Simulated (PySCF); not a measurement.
```xyz
7
charge 0, multiplicity 1
B    -0.4664    0.2705   -1.1833
N    -0.1988    0.1258    0.1328
C     0.0471   -0.0070    1.3414
H    -0.9629   -0.6456   -1.7719
H    -0.1973    1.3094   -1.7127
H    -0.6890    0.2582    2.1058
H     1.0093   -0.3943    1.6888
```

What structure does this define?

The molecule is CH₄BN. This geometry has C2v symmetry. Coordination: 1 B trigonal planar; 1 N linear; 1 C trigonal planar.

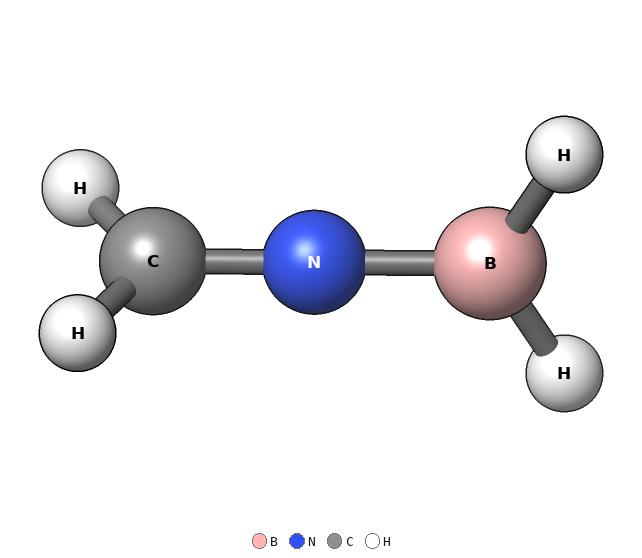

The picture comes from a calculation with PySCF.

Time and hardware: the B3LYP-D4/def2-TZVPP run behind this (7 atoms in its input) needed 8.9 s (wall time) on 2 threads of Arm Neoverse V1. The host was shared, so the time is rough.
